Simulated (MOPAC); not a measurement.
# CH3NO (Nitrosomethane): PM7

Aim: the adiabatic ionisation energy of CH3NO (Nitrosomethane) at PM7, from 2 runs. 

The calculation is run with MOPAC 23.2.5.

9 further runs of the same task are left out: 9 set aside as unsound or not needed.

**1. The system as given**

CH3NO: 6 atoms, total charge 0, spin state singlet. SMILES: `CN=O`. All atoms were displaced at random from a relaxed shape. The run starts from this shape.

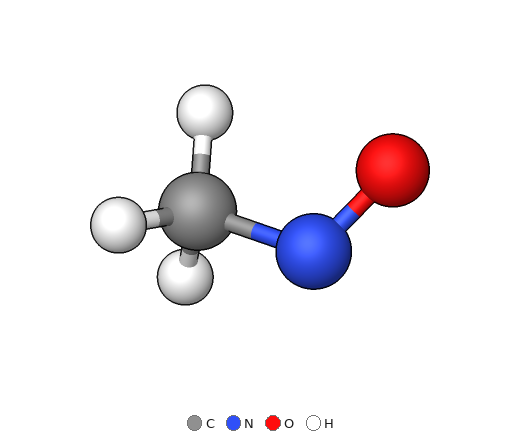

Viewed from a chosen angle; carbon grey, nitrogen blue, oxygen red, hydrogen white.

**2. A geometry optimisation at PM7**

calc.mop reads:

```
GRADIENTS EF DISP BONDS CYCLES=300 GNORM=0.02 PM7 AUX(PRECISION=6) THREADS=1


C     -0.180927     0.292776    -0.253891
N     -0.097784    -0.936158     0.547791
O      0.961724    -1.093751     1.075510
H     -0.435018    -0.022327    -1.274294
H     -1.007985     0.875849     0.117938
H      0.765775     0.848377    -0.241888
```

On the command line:

```bash
mopac calc.mop
```

calc.out:

```text
MOPAC v23.2.5
PM7 CALCULATION RESULTS

 *  PM7        - The PM7 Hamiltonian to be used
 *  EF         - USE EF ROUTINE FOR MINIMUM SEARCH
 *  THREADS=1  - MULTI-THREADING NOT USED
 *  CYCLES=    - DO A MAXIMUM OF 300 STEPS
 *  GNORM      - EXIT WHEN GRADIENT NORM DROPS BELOW 0.020
 *  AUX        - OUTPUT AUXILIARY INFORMATION
 *  GRADIENTS  - ALL GRADIENTS TO BE PRINTED
 *  DISP       - PRINT DISPERSION AND HYDROGEN BOND ENERGIES
 *  BONDS      - FINAL BOND-ORDER MATRIX TO BE PRINTED
GRADIENTS EF DISP BONDS CYCLES=300 GNORM=0.02 PM7 AUX(PRECISION=6) THREADS=1

   ATOM   CHEMICAL          X               Y               Z
  NUMBER   SYMBOL      (ANGSTROMS)     (ANGSTROMS)     (ANGSTROMS)

     1       C         -0.18092700  *   0.29277600  *  -0.25389100  *
     2       N         -0.09778400  *  -0.93615800  *   0.54779100  *
     3       O          0.96172400  *  -1.09375100  *   1.07551000  *
     4       H         -0.43501800  *  -0.02232700  *  -1.27429400  *
     5       H         -1.00798500  *   0.87584900  *   0.11793800  *
     6       H          0.76577500  *   0.84837700  *  -0.24188800  *

          CARTESIAN COORDINATES

    NO.       ATOM           X           Y           Z

     1         C         -0.1809      0.2928     -0.2539
     2         N         -0.0978     -0.9362      0.5478
     3         O          0.9617     -1.0938      1.0755
     4         H         -0.4350     -0.0223     -1.2743
     5         H         -1.0080      0.8758      0.1179
     6         H          0.7658      0.8484     -0.2419

           Empirical Formula: C H3 N O  =     6 atoms

      MOLECULAR POINT GROUP   :   Cs

      RHF CALCULATION, NO. OF DOUBLY OCCUPIED LEVELS = 9

          Geometry optimization using EF

          DIAGONAL MATRIX USED AS START HESSIAN

 CYCLE:     1 TIME:   0.000 TIME LEFT:  2.00D  GRAD.:    38.927 HEAT:  7.957605
 CYCLE:     2 TIME:   0.000 TIME LEFT:  2.00D  GRAD.:    69.986 HEAT:  7.937689
 CYCLE:     3 TIME:   0.000 TIME LEFT:  2.00D  GRAD.:    20.895 HEAT:  7.273963
 CYCLE:     4 TIME:   0.000 TIME LEFT:  2.00D  GRAD.:    27.975 HEAT:  7.238642
 CYCLE:     5 TIME:   0.000 TIME LEFT:  2.00D  GRAD.:    13.221 HEAT:  6.996073
 CYCLE:     6 TIME:   0.008 TIME LEFT:  2.00D  GRAD.:     8.790 HEAT:  6.930156
 CYCLE:     7 TIME:   0.000 TIME LEFT:  2.00D  GRAD.:     5.596 HEAT:  6.894409
 CYCLE:     8 TIME:   0.000 TIME LEFT:  2.00D  GRAD.:     2.944 HEAT:  6.866369
 CYCLE:     9 TIME:   0.000 TIME LEFT:  2.00D  GRAD.:     1.319 HEAT:  6.857103
 CYCLE:    10 TIME:   0.000 TIME LEFT:  2.00D  GRAD.:     0.471 HEAT:  6.855139
 CYCLE:    11 TIME:   0.000 TIME LEFT:  2.00D  GRAD.:     0.272 HEAT:  6.854827
 CYCLE:    12 TIME:   0.000 TIME LEFT:  2.00D  GRAD.:     0.136 HEAT:  6.854725
 CYCLE:    13 TIME:   0.000 TIME LEFT:  2.00D  GRAD.:     0.081 HEAT:  6.854713
 CYCLE:    14 TIME:   0.008 TIME LEFT:  2.00D  GRAD.:     0.051 HEAT:  6.854704
 CYCLE:    15 TIME:   0.000 TIME LEFT:  2.00D  GRAD.:     0.045 HEAT:  6.854699
 CYCLE:    16 TIME:   0.000 TIME LEFT:  2.00D  GRAD.:     0.037 HEAT:  6.854698
 CYCLE:    17 TIME:   0.000 TIME LEFT:  2.00D  GRAD.:     0.037 HEAT:  6.854696
 CYCLE:    18 TIME:   0.000 TIME LEFT:  2.00D  GRAD.:     0.036 HEAT:  6.854696
 CYCLE:    19 TIME:   0.000 TIME LEFT:  2.00D  GRAD.:     0.140 HEAT:  6.854702
 CYCLE:    20 TIME:   0.000 TIME LEFT:  2.00D  GRAD.:     0.706 HEAT:  6.856134
 CYCLE:    21 TIME:   0.008 TIME LEFT:  2.00D  GRAD.:     0.168 HEAT:  6.854701
 CYCLE:    22 TIME:   0.000 TIME LEFT:  2.00D  GRAD.:     0.215 HEAT:  6.854759
 CYCLE:    23 TIME:   0.000 TIME LEFT:  2.00D  GRAD.:     0.212 HEAT:  6.854810
 CYCLE:    24 TIME:   0.000 TIME LEFT:  2.00D  GRAD.:     0.364 HEAT:  6.856571
 CYCLE:    25 TIME:   0.000 TIME LEFT:  2.00D  GRAD.:     0.180 HEAT:  6.855146
 CYCLE:    26 TIME:   0.000 TIME LEFT:  2.00D  GRAD.:     0.243 HEAT:  6.855401
 CYCLE:    27 TIME:   0.008 TIME LEFT:  2.00D  GRAD.:     0.157 HEAT:  6.855182
 CYCLE:    28 TIME:   0.000 TIME LEFT:  2.00D  GRAD.:     0.210 HEAT:  6.854754
 CYCLE:    29 TIME:   0.000 TIME LEFT:  2.00D  GRAD.:     0.211 HEAT:  6.854764
 CYCLE:    30 TIME:   0.000 TIME LEFT:  2.00D  GRAD.:     0.092 HEAT:  6.854741

 HEAT OF FORMATION IS ESSENTIALLY STATIONARY

 -------------------------------------------------------------------------------
 GRADIENTS EF DISP BONDS CYCLES=300 GNORM=0.02 PM7 AUX(PRECISION=6) THREADS=1

     GEOMETRY OPTIMISED USING EIGENVECTOR FOLLOWING (EF).
     SCF FIELD WAS ACHIEVED

                              PM7 CALCULATION

          FINAL HEAT OF FORMATION =          6.85473 KCAL/MOL =      28.68021 KJ/MOL

          TOTAL ENERGY            =     -14825.26658 KCAL/MOL = ELECTRONIC ENERGY + CORE-CORE REPULSION
          ENERGY OF ATOMS         =      14832.17085 KCAL/MOL
                              SUM =          6.90427 KCAL/MOL
          DISPERSION ENERGY       =         -0.04953 KCAL/MOL
                              SUM =          6.85473 KCAL/MOL = FINAL HEAT OF FORMATION

          TOTAL ENERGY            =       -642.88441 EV
          ELECTRONIC ENERGY       =      -1547.05132 EV
          CORE-CORE REPULSION     =        904.16691 EV
          COSMO AREA              =         77.31 SQUARE ANGSTROMS
          COSMO VOLUME            =         58.49 CUBIC ANGSTROMS

          GRADIENT NORM           =          0.09192          =       0.03753 PER ATOM
          IONIZATION POTENTIAL    =          9.682695 EV
          HOMO LUMO ENERGIES (EV) =         -9.683 -0.318
          NO. OF FILLED LEVELS    =          9
          MOLECULAR WEIGHT        =         45.0408         POINT GROUP:  Cs

          MOLECULAR DIMENSIONS (Angstroms)

            Atom       Atom       Distance
            H     4    O     3     2.98924
            H     6    N     2     1.94153
            H     5    O     3     1.67236

          SCF CALCULATIONS        =         33

          WALL-CLOCK TIME         =      0.039 SECONDS
          COMPUTATION TIME        =      0.045 SECONDS

       FINAL  POINT  AND  DERIVATIVES

   PARAMETER     ATOM    TYPE            VALUE        GRADIENT
      1          1  C    CARTESIAN X    -0.179680     -0.006686  KCAL/ANGSTROM
      2          1  C    CARTESIAN Y     0.289965     -0.003509  KCAL/ANGSTROM
      3          1  C    CARTESIAN Z    -0.262918      0.003398  KCAL/ANGSTROM
      4          2  N    CARTESIAN X    -0.076153      0.037246  KCAL/ANGSTROM
      5          2  N    CARTESIAN Y    -0.928645     -0.029760  KCAL/ANGSTROM
      6          2  N    CARTESIAN Z     0.550948     -0.029034  KCAL/ANGSTROM
      7          3  O    CARTESIAN X     0.956297     -0.031054  KCAL/ANGSTROM
      8          3  O    CARTESIAN Y    -1.124776      0.043365  KCAL/ANGSTROM
      9          3  O    CARTESIAN Z     1.096924      0.035776  KCAL/ANGSTROM
     10          4  H    CARTESIAN X    -0.446008     -0.014978  KCAL/ANGSTROM
     11          4  H    CARTESIAN Y    -0.004390     -0.009475  KCAL/ANGSTROM
     12          4  H    CARTESIAN Z    -1.293441      0.007043  KCAL/ANGSTROM
     13          5  H    CARTESIAN X    -1.017102      0.010814  KCAL/ANGSTROM
     14          5  H    CARTESIAN Y     0.895790      0.011384  KCAL/ANGSTROM
     15          5  H    CARTESIAN Z     0.126018      0.001825  KCAL/ANGSTROM
     16          6  H    CARTESIAN X     0.722565      0.004658  KCAL/ANGSTROM
     17          6  H    CARTESIAN Y     0.915806     -0.012007  KCAL/ANGSTROM
     18          6  H    CARTESIAN Z    -0.296746     -0.019009  KCAL/ANGSTROM

   ATOM   CHEMICAL          X               Y               Z
  NUMBER   SYMBOL      (ANGSTROMS)     (ANGSTROMS)     (ANGSTROMS)

     1       C         -0.17968001  *   0.28996543  *  -0.26291844  *
     2       N         -0.07615336  *  -0.92864535  *   0.55094846  *
     3       O          0.95629664  *  -1.12477619  *   1.09692371  *
     4       H         -0.44600768  *  -0.00438993  *  -1.29344084  *
     5       H         -1.01710231  *   0.89578998  *   0.12601841  *
     6       H          0.72256513  *   0.91580628  *  -0.29674557  *

                             CARTESIAN COORDINATES

   1    C       -0.179680011     0.289965431    -0.262918443
   2    N       -0.076153359    -0.928645346     0.550948460
   3    O        0.956296643    -1.124776188     1.096923710
   4    H       -0.446007677    -0.004389929    -1.293440842
   5    H       -1.017102314     0.895789981     0.126018413
   6    H        0.722565132     0.915806283    -0.296745570

           Empirical Formula: C H3 N O  =     6 atoms

      MOLECULAR POINT GROUP   :   Cs

                  EIGENVALUES
 -36.00410 -28.14659 -22.95110 -16.98455 -16.49923 -16.08255 -13.48114 -13.23777
  -9.68270  -0.31808   2.71292   4.23305   4.87211   5.17959   5.92553

              NET ATOMIC CHARGES AND DIPOLE CONTRIBUTIONS

  ATOM NO.   TYPE          CHARGE      No. of ELECS.   s-Pop       p-Pop
    1          C          -0.448097        4.4481     1.08034     3.36776
    2          N           0.071479        4.9285     1.80330     3.12522
    3          O          -0.143511        6.1435     1.92724     4.21627
    4          H           0.180431        0.8196     0.81957
    5          H           0.180488        0.8195     0.81951
    6          H           0.159211        0.8408     0.84079
 DIPOLE           X         Y         Z       TOTAL
 POINT-CHG.    -1.014     1.306    -1.240     2.066
 HYBRID         0.749     0.575    -0.058     0.946
 SUM           -0.266     1.881    -1.298     2.300

          ATOMIC ORBITAL ELECTRON POPULATIONS

     Atom    s        px        py        pz
    1  C   1.08034   1.18359   1.05662   1.12754
    2  N   1.80330   1.13527   1.09608   0.89388
    3  O   1.92724   1.24882   1.69886   1.26860
    4  H   0.81957
    5  H   0.81951
    6  H   0.84079

          BONDING CONTRIBUTION OF EACH M.O.

  1.1489  1.0829  1.1902  1.5342  1.9403  1.1494  1.8581  1.3500  0.6388 -1.9641
 -2.1309 -1.9752 -1.9361 -1.9758 -1.9107

            (VALENCIES)   BOND ORDERS

     1  C     (3.921)     2  N 0.978     6  H 0.964     4  H 0.940     5  H 0.940     3  O 0.099

     2  N     (2.961)     3  O 1.964     1  C 0.978

     3  O     (2.101)     2  N 1.964     1  C 0.099     5  H 0.016     4  H 0.016

     4  H     (0.967)     1  C 0.940     3  O 0.016

     5  H     (0.967)     1  C 0.940     3  O 0.016

     6  H     (0.975)     1  C 0.964

 *                    *
 * JOB ENDED NORMALLY *
 *                    *

 TOTAL JOB TIME:             0.05 SECONDS

 == MOPAC DONE ==
```

It took 0.06 s on 1 thread of Arm Neoverse N1, shared host.

Step by step:

| step | energy from the first frame kept (eV) | largest force (eV/Å) |
| --- | --- | --- |
| 0 | 0.0000 | 1.0601 |
| 2 | -0.0296 | 0.5253 |
| 4 | -0.0417 | 0.4817 |
| 6 | -0.0461 | 0.1592 |
| 8 | -0.0477 | 0.0335 |
| 10 | -0.0478 | 0.0066 |
| 12 | -0.0478 | 0.0017 |
| 14 | -0.0478 | 0.0014 |
| 16 | -0.0478 | 0.0011 |
| 18 | -0.0478 | 0.0040 |
| 20 | -0.0478 | 0.0059 |
| 22 | -0.0478 | 0.0059 |
| 24 | -0.0478 | 0.0057 |
| 26 | -0.0478 | 0.0048 |
| 28 | -0.0478 | 0.0069 |
| 29 | -0.0478 | 0.0028 |

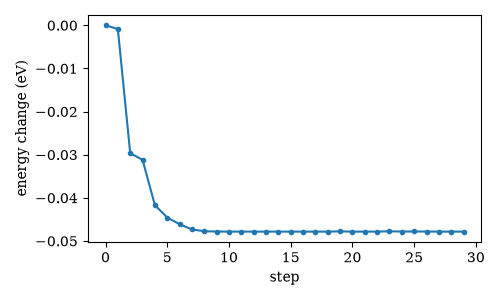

Energy along the run.

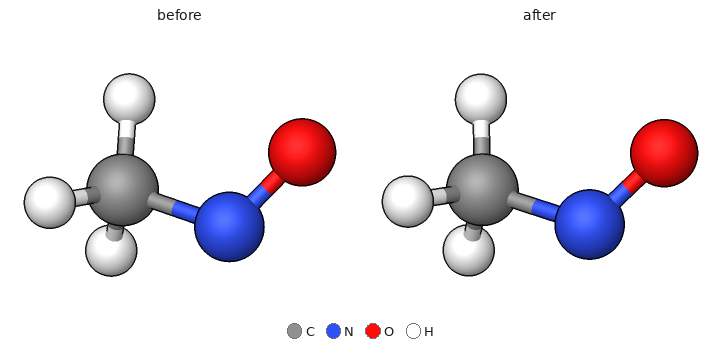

Before and after, at one scale.

After the run. Bond lengths: C1–N2 1.469 Å, N2–O3 1.184 Å, C1–H4 1.104 Å, C1–H5 1.104 Å, C1–H6 1.099 Å. Angles: C1–N2–O3 117.0°, N2–C1–H4 108.2°, N2–C1–H5 108.3°, N2–C1–H6 115.6°, H4–C1–H5 107.0°, H4–C1–H6 108.7°, H5–C1–H6 108.7°.

**3. The doublet cation: a structure relaxation at PM7**

mol.mop reads:

```
PM7 DISP GNORM=0.05 CHARGE=1 CYCLES=300 AUX(PRECISION=6) T=10M THREADS=1
CH3NO

C -0.179680 1 0.289965 1 -0.262918 1
N -0.076153 1 -0.928645 1 0.550948 1
O 0.956297 1 -1.124776 1 1.096924 1
H -0.446008 1 -0.004390 1 -1.293441 1
H -1.017102 1 0.895790 1 0.126018 1
H 0.722565 1 0.915806 1 -0.296746 1
```

On the command line:

```bash
mopac mol.mop
```

mol.out, shortened:

```text
MOPAC v23.2.5
PM7 CALCULATION RESULTS
[...]
 *  GNORM      - EXIT WHEN GRADIENT NORM DROPS BELOW 0.050
[...]
           Empirical Formula: C H3 N O  =     6 atoms
      MOLECULAR POINT GROUP   :   Cs
[...]
 CYCLE:     1 TIME:   0.008 TIME LEFT: 10.00M  GRAD.:   142.221 HEAT:  223.6071
[...]
 CYCLE:    20 TIME:   0.008 TIME LEFT: 10.00M  GRAD.:     0.049 HEAT:  210.5909
[...]
     SCF FIELD WAS ACHIEVED
[...]
                              SUM =        210.59094 KCAL/MOL = FINAL HEAT OF FORMATION
          TOTAL ENERGY            =       -634.04917 EV
          ELECTRONIC ENERGY       =      -1539.14016 EV
          CORE-CORE REPULSION     =        905.09100 EV
          COSMO AREA              =         77.26 SQUARE ANGSTROMS
          COSMO VOLUME            =         57.63 CUBIC ANGSTROMS
          GRADIENT NORM           =          0.04875          =       0.01990 PER ATOM
          IONIZATION POTENTIAL    =         17.272836 EV
          ALPHA SOMO LUMO (EV)    =        -17.273 -7.961
          BETA  SOMO LUMO (EV)    =        -19.957 -7.594
          NO. OF ALPHA ELECTRONS  =          9
          NO. OF BETA  ELECTRONS  =          8
          MOLECULAR WEIGHT        =         45.0408         POINT GROUP:  Cs
[...]
              NET ATOMIC CHARGES AND DIPOLE CONTRIBUTIONS
  ATOM NO.   TYPE          CHARGE      No. of ELECS.   s-Pop       p-Pop
    1          C          -0.369297        4.3693     1.08134     3.28795
    2          N           0.248207        4.7518     1.62632     3.12547
    3          O           0.332869        5.6671     1.92541     3.74172
    4          H           0.271982        0.7280     0.72802
    5          H           0.272171        0.7278     0.72783
    6          H           0.244068        0.7559     0.75593
 DIPOLE           X         Y         Z       TOTAL
 POINT-CHG.    -0.801     1.561    -1.312     2.191
 HYBRID         0.486    -0.105     0.267     0.564
 SUM           -0.316     1.456    -1.045     1.820
[...]
                    (S**2)  =    0.753662
[...]
 * JOB ENDED NORMALLY *
[...]
```

Wall time 0.06 s (1 thread of Arm Neoverse N1, shared host).

Steps, from the record of the run:

```csv
step,energy from the first frame kept (eV),largest force (eV/Å)
0,0.0000,4.7627
1,-0.0587,7.9819
2,-0.3038,3.5509
3,-0.4004,1.7785
4,-0.4672,1.0878
5,-0.4920,1.3826
6,-0.5431,0.4237
7,-0.5572,0.1585
8,-0.5622,0.3388
9,-0.5637,0.0595
10,-0.5642,0.0445
11,-0.5643,0.0285
12,-0.5644,0.0250
13,-0.5644,0.0153
14,-0.5644,0.0056
15,-0.5644,0.0025
16,-0.5644,0.0021
17,-0.5644,0.0014
18,-0.5644,0.0014
19,-0.5644,0.0012
```

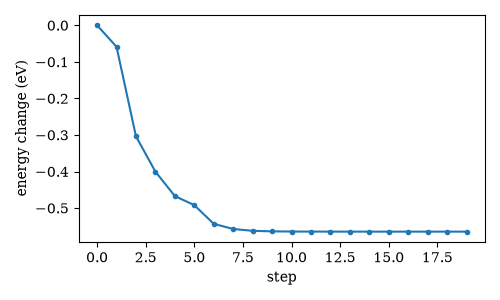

Energy along the run.

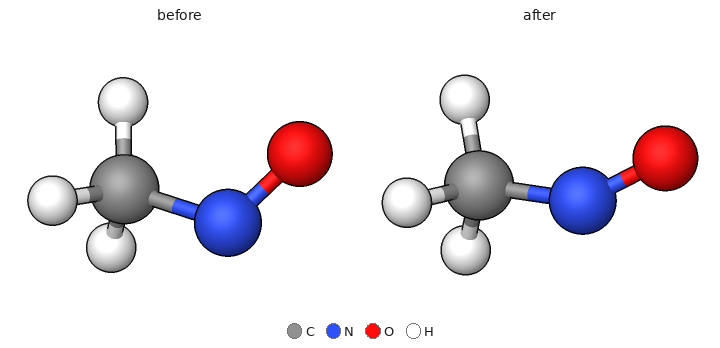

Before and after, at one scale.

After the run. Bond lengths: C1–N2 1.391 Å, N2–O3 1.134 Å, C1–H4 1.135 Å, C1–H5 1.135 Å, C1–H6 1.123 Å. Angles: C1–N2–O3 144.4°, N2–C1–H4 111.0°, N2–C1–H5 111.0°, N2–C1–H6 115.6°, H4–C1–H5 103.2°, H4–C1–H6 107.6°, H5–C1–H6 107.6°.

**4. Results**

At PM7:

| quantity | value |
| --- | --- |
| run 1, PM7: total energy at the end | -23.62557 Eh |
| run 1, PM7: dipole moment | 2.30 D |
| run 1, PM7: HOMO energy | -9.68 eV |
| run 1, PM7: LUMO energy | -0.32 eV |
| run 1, PM7: HOMO–LUMO gap | 9.37 eV |
| run 1, PM7: dispersion energy | -0.21 kJ/mol |
| run 1, PM7: heat of formation | 6.9 kcal/mol |
| doublet cation: total energy at the end | -23.30088 Eh |
| doublet cation: HOMO energy (over α and β) | -17.27 eV |
| doublet cation: LUMO energy (over α and β) | -7.96 eV |
| doublet cation: dispersion energy | -0.25 kJ/mol |
| doublet cation: heat of formation | 210.6 kcal/mol |
| doublet cation: ⟨S²⟩ | 0.754 |
| adiabatic ionisation energy (to the doublet cation, no zero-point term) | 8.835 eV |

In words: The adiabatic ionisation energy (to the doublet cation, no zero-point term) is 8.83 eV (204 kcal/mol). The optimisation (run 1, PM7) took 29 steps and changed the energy by -0.048 eV. The optimisation (doublet cation) took 19 steps and changed the energy by -0.564 eV.
